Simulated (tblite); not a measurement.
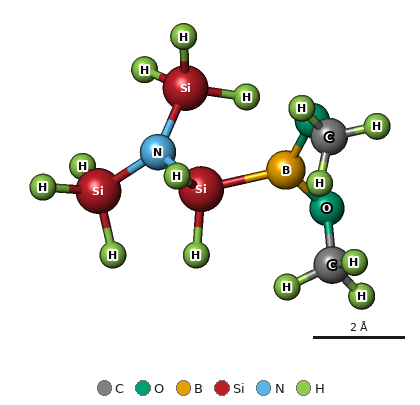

Figure 1. The structure as given in the input (ball-and-stick view, seen at a tilt).

Geometry relaxation, with input and output: C$_{2}$H$_{14}$BNO$_{2}$Si$_{3}$ (part 1 of 2)

The run: geometry relaxation of C$_{2}$H$_{14}$BNO$_{2}$Si$_{3}$, SMILES COB(OC)[SiH2]N([SiH3])[SiH3]. Method and program: GFN2-xTB geometry optimisation, gas phase (tblite 0.8.0).

It belongs to a series of runs on one base structure; here: H on Si replaced by B(OMe)2.

## Output
```
step      E/eV     max force
  0    -788.25722    2.349
  1    -788.49344    1.104
  2    -788.57512    0.807
  3    -788.61425    0.636
  4    -788.66194    0.484
  5    -788.69362    0.600
  6    -788.73136    0.650
  7    -788.76689    0.583
  8    -788.81794    0.746
  9    -788.87696    0.922
 10    -788.95415    0.873
 11    -789.04334    0.880
 12    -789.13935    0.657
 13    -789.23229    0.748
 14    -789.29567    0.570
 15    -789.33914    0.545
 16    -789.37176    0.588
 17    -789.39221    0.856
 18    -789.43734    0.559
 19    -789.49266    0.471
 20    -789.54796    0.399
 21    -789.59478    0.466
 22    -789.63045    0.437
 23    -789.68481    0.470
 24    -789.72035    0.362
 25    -789.75318    0.442
 26    -789.78053    0.411
 27    -789.80789    0.327
 28    -789.82439    0.402
 29    -789.84039    0.251
 30    -789.85214    0.265
 31    -789.87140    0.404
 32    -789.88269    0.403
 33    -789.89763    0.251
 34    -789.90668    0.223
 35    -789.91452    0.210
 36    -789.92140    0.225
 37    -789.92798    0.180
 38    -789.93360    0.160
 39    -789.93899    0.156
 40    -789.94476    0.211
 41    -789.95090    0.183
 42    -789.95622    0.161
 43    -789.96051    0.148
 44    -789.96494    0.195
 45    -789.97060    0.254
 46    -789.97836    0.228
 47    -789.98717    0.216
 48    -789.99533    0.204
 49    -790.00271    0.236
 50    -790.00933    0.227
 51    -790.01458    0.138
 52    -790.01843    0.118
 53    -790.02161    0.126
 54    -790.02549    0.209
 55    -790.03013    0.193
 56    -790.03543    0.182
 57    -790.04015    0.190
 58    -790.04438    0.155
 59    -790.04884    0.151
 60    -790.05402    0.150
 61    -790.05949    0.157
 62    -790.06457    0.147
 63    -790.06901    0.137
 64    -790.07328    0.178
 65    -790.07703    0.122
 66    -790.07996    0.136
 67    -790.08199    0.114
 68    -790.08376    0.100
 69    -790.08570    0.116
 70    -790.08829    0.133
 71    -790.09099    0.092
 72    -790.09338    0.095
 73    -790.09595    0.135
 74    -790.09901    0.138
 75    -790.10173    0.119
 76    -790.10387    0.099
 77    -790.10575    0.093
 78    -790.10781    0.121
 79    -790.10995    0.109
 80    -790.11192    0.080
 81    -790.11389    0.088
 82    -790.11630    0.121
 83    -790.11901    0.141
 84    -790.12139    0.115
 85    -790.12306    0.083
 86    -790.12438    0.072
 87    -790.12561    0.079
 88    -790.12702    0.077
 89    -790.12814    0.085
 90    -790.12910    0.077
 91    -790.12991    0.063
 92    -790.13060    0.049
 93    -790.13122    0.051
 94    -790.13185    0.057
 95    -790.13246    0.048
 96    -790.13298    0.049
 97    -790.13336    0.036
 98    -790.13363    0.031
 99    -790.13381    0.028
100    -790.13397    0.026
101    -790.13412    0.024
102    -790.13425    0.023
103    -790.13435    0.020
104    -790.13443    0.018
105    -790.13452    0.020
106    -790.13464    0.025
107    -790.13477    0.024
108    -790.13487    0.019
109    -790.13494    0.018
110    -790.13500    0.016
111    -790.13508    0.018
112    -790.13516    0.018
113    -790.13523    0.013
114    -790.13528    0.012
115    -790.13531    0.010
116    -790.13534    0.014
117    -790.13537    0.018
118    -790.13540    0.015
119    -790.13543    0.010
```

## Trajectory as extended XYZ (Å, eV, eV/Å), 21 of the 120 frames kept, from step=0 to step=119
```
23
Properties=species:S:1:pos:R:3:forces:R:3 step=0 energy=-788.25722
C     2.8168    1.6718   -0.1106    0.4260   1.4180   0.5360
O     1.7256    1.3226   -0.9034   -0.9980  -1.8390   0.3910
B     1.0663    0.1027   -0.4643    1.1860   0.0100  -2.0280
O     1.5668   -1.1505   -1.0057    0.3360   1.4060   0.9790
C     2.2673   -1.8662   -0.0131    0.1770  -1.2710   0.1310
Si   -0.3849    0.0312    0.8007    0.5360   0.4860   0.5940
N    -1.9813    0.2175    0.1655   -0.3580  -0.5110   0.0730
Si   -3.2730   -0.6815    0.9065   -0.7530  -0.1460   0.5350
Si   -2.2037    0.8745   -1.4147   -0.4350   1.0080  -0.7730
H     3.0095    1.0003    0.7296    0.0110  -0.1690  -0.1350
H     2.5816    2.6689    0.3476    0.1890  -0.4720  -0.2260
H     3.7435    1.8073   -0.6981   -0.3770  -0.2860   0.0070
H     3.1985   -1.3582    0.3013   -0.4580   0.0430   0.0010
H     2.6095   -2.8660   -0.3961   -0.5460   0.7960  -0.0790
H     1.6047   -2.0639    0.8623    0.5860   0.1760  -0.3360
H    -0.1270    1.0959    1.8098   -0.2850  -0.1270   0.1270
H    -0.2562   -1.2430    1.5316   -0.3450  -0.0290   0.2220
H    -2.8036   -1.9863    1.3761    0.0860   0.0100  -0.0630
H    -3.8340    0.0320    2.0785    0.2590   0.0180  -0.2090
H    -4.4005   -0.8969   -0.0178    0.2620   0.0650   0.0070
H    -3.6314    0.7522   -1.8127    0.3700  -0.0960   0.1530
H    -1.3512    0.2185   -2.4011    0.0710  -0.0700   0.0100
H    -1.9482    2.3440   -1.3889    0.0590  -0.4190   0.0850
23
Properties=species:S:1:pos:R:3:forces:R:3 step=6 energy=-788.73136
C     2.8155    1.6980   -0.0997   -0.0120   0.0680  -0.0910
O     1.7064    1.2754   -0.8579   -0.5740   0.2930  -0.0850
B     1.0594    0.0779   -0.5654    0.4270   0.1400   0.2410
O     1.7253   -1.0606   -0.9576   -0.0770   0.2130   0.0350
C     2.2900   -1.9096    0.0014    0.0750  -0.0700  -0.0780
Si   -0.3779    0.0655    0.7791   -0.0850  -0.1210   0.1820
N    -2.0025    0.1372    0.1279   -0.0390  -0.0560  -0.0030
Si   -3.3067   -0.6959    0.9412    0.0010   0.0310  -0.0080
Si   -2.2166    0.9073   -1.4234   -0.0330   0.0700  -0.0720
H     3.0275    1.0033    0.7149    0.0380   0.0200   0.0870
H     2.5764    2.6834    0.3302    0.0950  -0.1920  -0.1110
H     3.7023    1.7764   -0.7311    0.0310   0.0390  -0.0860
H     3.1847   -1.3847    0.3410    0.3610  -0.4080   0.2070
H     2.5408   -2.8548   -0.4823    0.0200   0.0360   0.0940
H     1.6494   -2.0725    0.8751   -0.1040  -0.0740  -0.1700
H    -0.1847    1.0937    1.8554   -0.1500  -0.1520  -0.2450
H    -0.3312   -1.2035    1.5689   -0.1140   0.1830   0.0140
H    -2.7920   -1.9947    1.3735   -0.0300  -0.0070   0.0470
H    -3.8057    0.0699    2.0915    0.1020   0.0150  -0.0610
H    -4.3810   -0.8898   -0.0339    0.0090   0.0120   0.0430
H    -3.6176    0.7336   -1.8056    0.0000   0.0120  -0.0030
H    -1.3495    0.2261   -2.3913    0.0270   0.0520  -0.0150
H    -1.9168    2.3453   -1.3689    0.0310  -0.1040   0.0780
23
Properties=species:S:1:pos:R:3:forces:R:3 step=12 energy=-789.13935
C     2.7671    1.7128   -0.1775    0.1580   0.3510   0.1510
O     1.5097    1.4261   -0.7635    0.4730  -0.3610   0.1640
B     1.1354    0.1247   -0.4758   -0.4830  -0.3340   0.1070
O     2.0310   -0.8424   -0.7936    0.3710   0.2270   0.2940
C     2.3781   -1.9440    0.0003   -0.0260  -0.0160   0.0470
Si   -0.4112    0.0297    0.7422   -0.4010  -0.3810   0.1030
N    -2.0224    0.0126    0.0401    0.2160   0.1620   0.0970
Si   -3.3205   -0.7101    0.9609    0.3330   0.0920  -0.2840
Si   -2.2291    0.9203   -1.4358    0.1940  -0.3530   0.1570
H     3.0290    1.0429    0.6541   -0.1650  -0.1210  -0.2340
H     2.6317    2.6869    0.2636    0.1820   0.6220   0.1100
H     3.6161    1.7330   -0.8619   -0.1990  -0.0760  -0.3250
H     3.3406   -1.7279    0.4852   -0.0780  -0.0700  -0.1160
H     2.4689   -2.8516   -0.5874    0.0780  -0.0220  -0.3460
H     1.6412   -2.1244    0.7731   -0.3110  -0.0080   0.2950
H    -0.3733    1.0614    1.7961    0.0390   0.3530  -0.0800
H    -0.5146   -1.1082    1.6824    0.2110  -0.2690  -0.0620
H    -2.8104   -2.0050    1.4085   -0.1110  -0.0130   0.0780
H    -3.7033    0.1432    2.0850   -0.0370  -0.0070   0.0220
H    -4.3723   -0.8760   -0.0280   -0.2400  -0.0440   0.0370
H    -3.6193    0.7243   -1.8092   -0.1440   0.1120  -0.1060
H    -1.3283    0.2801   -2.3967    0.0180   0.0300  -0.1550
H    -1.8488    2.3183   -1.2791   -0.0780   0.1280   0.0460
23
Properties=species:S:1:pos:R:3:forces:R:3 step=18 energy=-789.43734
C     2.7713    1.7925   -0.1947   -0.2450  -0.1680  -0.1810
O     1.4625    1.4247   -0.6415    0.2590   0.0030   0.3860
B     1.1462    0.0929   -0.4020    0.0160   0.3190   0.2520
O     2.2118   -0.7263   -0.5677   -0.2030  -0.2090   0.0890
C     2.3950   -1.9842    0.0268    0.1000   0.0680   0.0760
Si   -0.4452   -0.0443    0.7805    0.3370   0.1410  -0.3450
N    -2.0084   -0.0156    0.0159   -0.0370  -0.1240  -0.0790
Si   -3.3089   -0.7067    0.9263   -0.2140  -0.0950   0.1320
Si   -2.2090    0.8952   -1.4495   -0.0340   0.0690  -0.0650
H     3.0387    1.0668    0.5860    0.3230   0.4550  -0.0400
H     2.7220    2.8085    0.2225   -0.0050  -0.2870  -0.2490
H     3.5095    1.7226   -1.0030   -0.1730   0.1480   0.0880
H     3.3731   -1.9406    0.5310   -0.2620  -0.1460   0.0410
H     2.4409   -2.7857   -0.7216   -0.1660   0.2130   0.0350
H     1.5900   -2.1598    0.7508    0.2030  -0.2560  -0.0840
H    -0.4432    1.1145    1.7049    0.0660   0.0050   0.0200
H    -0.5227   -1.1713    1.7240    0.1230  -0.1790   0.0610
H    -2.8582   -2.0040    1.4420   -0.0640   0.0340  -0.0480
H    -3.6564    0.1577    2.0595   -0.0300  -0.0060  -0.0390
H    -4.4249   -0.8796    0.0039   -0.0560   0.0000   0.0170
H    -3.6214    0.7594   -1.8334    0.1540   0.0310  -0.0120
H    -1.3116    0.3095   -2.4516   -0.0350   0.0020  -0.0360
H    -1.8561    2.3006   -1.2261   -0.0560  -0.0220  -0.0190
23
Properties=species:S:1:pos:R:3:forces:R:3 step=24 energy=-789.72035
C     2.7907    1.8747   -0.2530    0.0190   0.1330   0.0000
O     1.4538    1.4390   -0.3523    0.0580  -0.0500  -0.0130
B     1.2076    0.1058   -0.1989    0.2210   0.1480   0.1220
O     2.3255   -0.6660   -0.2498   -0.2280  -0.1710   0.1500
C     2.3891   -2.0294    0.0592   -0.0420  -0.1270   0.1990
Si   -0.4658   -0.1080    0.7719    0.1940   0.0910   0.1290
N    -2.0086   -0.1347   -0.0425   -0.0970  -0.0520  -0.0870
Si   -3.3479   -0.7181    0.9023   -0.1900  -0.0250   0.1420
Si   -2.1737    0.8682   -1.4569   -0.1560   0.1720  -0.1150
H     3.2779    1.2866    0.5216    0.3150  -0.0610  -0.0450
H     2.7959    2.9120    0.0560   -0.1280   0.3350  -0.0520
H     3.3201    1.7689   -1.1971    0.0620  -0.0740  -0.0890
H     3.3165   -2.2294    0.6015    0.1910   0.0750  -0.2760
H     2.3392   -2.6049   -0.8630    0.1340  -0.1630  -0.0560
H     1.5910   -2.3573    0.7252   -0.3360   0.1090  -0.0610
H    -0.4841    1.1372    1.5982   -0.1320  -0.2880   0.1350
H    -0.4454   -1.2572    1.7239   -0.1200   0.1620  -0.0610
H    -2.9469   -2.0127    1.4590   -0.0160   0.0000  -0.0590
H    -3.6351    0.1904    2.0267   -0.0110  -0.0450  -0.1440
H    -4.5268   -0.8820    0.0442    0.1520   0.0680   0.0180
H    -3.5748    0.8095   -1.8841    0.0100  -0.1030   0.0210
H    -1.3147    0.3493   -2.5320    0.0170   0.0060   0.1390
H    -1.8881    2.2851   -1.1772    0.0820  -0.1390   0.0030
23
Properties=species:S:1:pos:R:3:forces:R:3 step=30 energy=-789.85214
C     2.8361    1.9437   -0.2802    0.0290   0.0110  -0.0310
O     1.5153    1.4552   -0.2305    0.0010  -0.1190   0.0430
B     1.2578    0.1335   -0.0764    0.1240  -0.1040  -0.0240
O     2.3365   -0.6902   -0.1044    0.0470   0.0220  -0.1270
C     2.3645   -2.0816    0.0831   -0.0210   0.1050  -0.0790
Si   -0.4781   -0.1123    0.7515   -0.0340  -0.0230   0.2620
N    -2.0224   -0.1895   -0.0755    0.0410   0.0960   0.0410
Si   -3.3636   -0.7274    0.9034    0.0250   0.0290  -0.0680
Si   -2.1927    0.8625   -1.4561   -0.0070  -0.0210  -0.0170
H     3.4556    1.4115    0.4466    0.0170   0.1130   0.0030
H     2.7826    3.0064   -0.0422    0.1450  -0.0040  -0.0760
H     3.2615    1.7781   -1.2697    0.0500   0.1240  -0.0940
H     3.3242   -2.3203    0.5551   -0.2090  -0.0420   0.0780
H     2.3319   -2.5839   -0.8895   -0.0570   0.0200   0.0170
H     1.5194   -2.4211    0.6920    0.1530  -0.0050  -0.0110
H    -0.5538    1.0678    1.6460   -0.1620  -0.0190   0.1350
H    -0.4658   -1.2422    1.7162   -0.1250  -0.0450  -0.0370
H    -2.9839   -2.0275    1.4477    0.0020  -0.0440   0.0120
H    -3.6428    0.2111    1.9942   -0.0060  -0.0010  -0.0130
H    -4.5349   -0.8604    0.0434    0.0020   0.0220  -0.0690
H    -3.5797    0.7880   -1.9038   -0.0740  -0.0420   0.0070
H    -1.3079    0.3655   -2.5135    0.0590  -0.0350   0.0180
H    -1.8644    2.2603   -1.1543   -0.0010  -0.0380   0.0280
23
Properties=species:S:1:pos:R:3:forces:R:3 step=36 energy=-789.92140
C     2.8734    1.9908   -0.3233    0.0650  -0.0020  -0.0060
O     1.5792    1.4533   -0.1487   -0.0400   0.1000   0.0350
B     1.3093    0.1364    0.0180   -0.0790   0.1010   0.0420
O     2.3650   -0.7087   -0.0809    0.0230   0.1020  -0.0420
C     2.3503   -2.0981    0.0721   -0.0690  -0.1130  -0.0590
Si   -0.4719   -0.1055    0.8196   -0.0990  -0.0530  -0.1000
N    -2.0013   -0.1762   -0.0633    0.0500  -0.0100   0.0570
Si   -3.3627   -0.7301    0.8816    0.1050   0.0170  -0.0810
Si   -2.2058    0.8453   -1.4631    0.1340  -0.1230   0.1330
H     3.5717    1.5315    0.3810    0.0050   0.0000  -0.0430
H     2.8177    3.0656   -0.1343   -0.0440  -0.0700  -0.0240
H     3.2363    1.8187   -1.3386   -0.0240  -0.0300  -0.0250
H     3.2795   -2.4018    0.5573    0.0220   0.0360   0.0490
H     2.3055   -2.5709   -0.9125   -0.0200  -0.0280  -0.0380
H     1.5001   -2.4378    0.6666   -0.0600   0.0170   0.0290
H    -0.6819    1.0163    1.7526    0.0330   0.1060   0.1480
H    -0.5543   -1.2781    1.7186    0.0190  -0.1100   0.0200
H    -3.0118   -2.0373    1.4358   -0.0140   0.0040  -0.0300
H    -3.6466    0.2154    1.9597   -0.0400   0.0240   0.0740
H    -4.5254   -0.8354    0.0074    0.0000  -0.0150  -0.0790
H    -3.6004    0.7510   -1.9060    0.1090  -0.0090   0.0150
H    -1.2776    0.3580   -2.4886   -0.0130  -0.0390  -0.0410
H    -1.8530    2.2249   -1.1279   -0.0630   0.0940  -0.0330
23
Properties=species:S:1:pos:R:3:forces:R:3 step=42 energy=-789.95622
C     2.9003    2.0059   -0.3470   -0.1110   0.0280  -0.0260
O     1.6128    1.4794   -0.0973   -0.1190  -0.0160   0.0190
B     1.3067    0.1699    0.0648   -0.0260  -0.0220   0.0270
O     2.3273   -0.7069   -0.1152    0.0120  -0.0390  -0.0350
C     2.3081   -2.1001    0.0545    0.0390   0.0330   0.0710
Si   -0.4678   -0.0993    0.8910    0.0420   0.0500   0.0410
N    -1.9691   -0.1693   -0.0280    0.0080   0.0540   0.0300
Si   -3.3633   -0.7218    0.8654    0.0000  -0.0440   0.0130
Si   -2.1549    0.8277   -1.4406   -0.0020   0.0320  -0.0420
H     3.6365    1.5814    0.3353    0.0140  -0.0710   0.0410
H     2.8184    3.0790   -0.1823    0.1010   0.0950  -0.0180
H     3.2268    1.8182   -1.3716   -0.0830  -0.0750  -0.0330
H     3.2384   -2.3847    0.5569   -0.0440   0.0080  -0.0200
H     2.2786   -2.5927   -0.9226   -0.0610   0.0520   0.0350
H     1.4613   -2.4319    0.6620   -0.0310   0.0470  -0.0840
H    -0.7007    0.9995    1.8711    0.0650  -0.1470  -0.0120
H    -0.5674   -1.3418    1.7011    0.0610   0.0510   0.0330
H    -3.0289   -2.0396    1.4051   -0.0160  -0.0010  -0.0070
H    -3.6780    0.2031    1.9591   -0.0190  -0.0160  -0.0200
H    -4.4970   -0.8280   -0.0510    0.0460   0.0150  -0.0170
H    -3.5412    0.7193   -1.8919   -0.0230  -0.0440  -0.0220
H    -1.2641    0.3217   -2.4883    0.0810  -0.0040   0.0340
H    -1.8875    2.2379   -1.1476    0.0660   0.0120  -0.0070
23
Properties=species:S:1:pos:R:3:forces:R:3 step=48 energy=-789.99533
C     2.8707    2.0074   -0.3658    0.0580  -0.0910  -0.0490
O     1.5766    1.5143   -0.0589    0.1880   0.0570   0.0270
B     1.2907    0.1955    0.0897    0.0310   0.0810  -0.0660
O     2.2960   -0.6819   -0.1778   -0.0670   0.0440   0.0930
C     2.2670   -2.0694    0.0409   -0.0640   0.0990  -0.0670
Si   -0.4480   -0.0986    0.9562    0.0170  -0.0130   0.1370
N    -1.9356   -0.1156    0.0250   -0.0510   0.0020  -0.0400
Si   -3.3479   -0.7220    0.8536   -0.0620   0.0200   0.0280
Si   -2.0956    0.8275   -1.4306   -0.0430   0.0490  -0.0500
H     3.6193    1.5591    0.2952   -0.0820   0.0010  -0.0160
H     2.8775    3.0931   -0.2313   -0.1470  -0.1400  -0.0160
H     3.1449    1.7632   -1.3953   -0.0600   0.0200  -0.0050
H     3.1863   -2.3441    0.5646   -0.0620  -0.0310   0.0030
H     2.2284   -2.5941   -0.9149    0.0820   0.0270  -0.1190
H     1.3955   -2.3707    0.6224   -0.0210   0.0140   0.1260
H    -0.6601    0.9231    2.0139    0.0260  -0.0460  -0.0240
H    -0.5350   -1.3691    1.7234    0.0190   0.0000   0.0100
H    -3.0429   -2.0542    1.3753    0.0270   0.0140  -0.0070
H    -3.7221    0.1759    1.9550    0.0120  -0.0510  -0.0630
H    -4.4280   -0.8147   -0.1289    0.0270   0.0040   0.0420
H    -3.4782    0.6570   -1.8888    0.0560   0.0120  -0.0360
H    -1.1918    0.2838   -2.4568    0.0400   0.0700   0.1220
H    -1.8726    2.2616   -1.1829    0.0770  -0.1420  -0.0270
23
Properties=species:S:1:pos:R:3:forces:R:3 step=54 energy=-790.02549
C     2.8662    2.0087   -0.4095    0.0260   0.0210   0.0730
O     1.6021    1.5604    0.0315   -0.1370  -0.1200  -0.0830
B     1.2833    0.2474    0.1510    0.0360  -0.0620   0.0520
O     2.2599   -0.6481   -0.1651   -0.0120   0.0110   0.0070
C     2.2020   -2.0385    0.0224   -0.0210   0.0150  -0.0520
Si   -0.4370   -0.1008    1.0362   -0.0050  -0.0750  -0.1140
N    -1.9105   -0.0807    0.0729   -0.0030  -0.0350  -0.0040
Si   -3.3419   -0.7256    0.8363    0.0030   0.0380   0.0210
Si   -2.0494    0.8136   -1.4185    0.0670  -0.0290   0.0560
H     3.6525    1.5809    0.2164    0.0420  -0.0230  -0.0520
H     2.8806    3.0952   -0.3173   -0.0240   0.0020  -0.0370
H     3.0397    1.7183   -1.4467    0.0130  -0.0050  -0.0120
H     3.0996   -2.3514    0.5593    0.0480   0.0380   0.0490
H     2.1922   -2.5502   -0.9448   -0.0480   0.1110  -0.0250
H     1.3220   -2.3338    0.5964   -0.0340  -0.0100  -0.0280
H    -0.6412    0.8310    2.1544   -0.0730   0.1510   0.1240
H    -0.5017   -1.4085    1.7435   -0.0280  -0.0070  -0.0310
H    -3.0576   -2.0645    1.3424    0.0540  -0.0430   0.0170
H    -3.7663    0.1473    1.9308   -0.0060   0.0180   0.0350
H    -4.3764   -0.7981   -0.1889   -0.0640  -0.0260  -0.0050
H    -3.4105    0.6037   -1.9180    0.0630   0.0330  -0.0340
H    -1.0915    0.2754   -2.3891    0.0730  -0.0130   0.0190
H    -1.8210    2.2452   -1.2128    0.0310   0.0100   0.0260
23
Properties=species:S:1:pos:R:3:forces:R:3 step=60 energy=-790.05402
C     2.8357    1.9958   -0.4492   -0.0570  -0.0140  -0.0650
O     1.5811    1.5723    0.0516    0.0380   0.0890   0.0340
B     1.2740    0.2657    0.2207   -0.0750   0.0470  -0.0150
O     2.2525   -0.6111   -0.1176   -0.0170  -0.0900   0.0270
C     2.1603   -2.0031    0.0069    0.0110  -0.0560   0.0400
Si   -0.4429   -0.1079    1.1069   -0.0500   0.1190  -0.0300
N    -1.8966   -0.0856    0.1059    0.0330   0.0100   0.0490
Si   -3.3495   -0.7305    0.8349    0.0800  -0.0280  -0.0440
Si   -1.9689    0.7963   -1.3981    0.0810  -0.0590   0.0700
H     3.6618    1.5693    0.1254   -0.0920   0.0220   0.0780
H     2.8545    3.0834   -0.3904    0.0370   0.0080  -0.0020
H     2.9560    1.6751   -1.4852   -0.0220   0.0300  -0.0670
H     3.0388   -2.3600    0.5571   -0.0810   0.0090  -0.1020
H     2.1470   -2.4444   -0.9927    0.0550  -0.0540   0.0120
H     1.2534   -2.3004    0.5412    0.0630  -0.0250  -0.0380
H    -0.6669    0.8121    2.2556   -0.0470  -0.0820  -0.1170
H    -0.5008   -1.4443    1.7541   -0.0510   0.0150   0.0460
H    -3.0351   -2.0744    1.3269   -0.0310   0.0470   0.0060
H    -3.7926    0.1347    1.9301   -0.0030  -0.0100   0.0070
H    -4.3692   -0.8045   -0.2120    0.0100  -0.0080   0.0540
H    -3.3004    0.5926   -1.9691    0.0280  -0.0160  -0.0160
H    -0.9519    0.2701   -2.3117    0.0640  -0.0650   0.0000
H    -1.7448    2.2258   -1.2085    0.0250   0.1120   0.0750
```

Timing: the GFN2-xTB geometry optimisation behind this (23 atoms in its input) took 2.6 s of wall time on one thread of Arm Neoverse N1, with a peak memory of 0.18 GiB. The host was shared, so the time is rough.
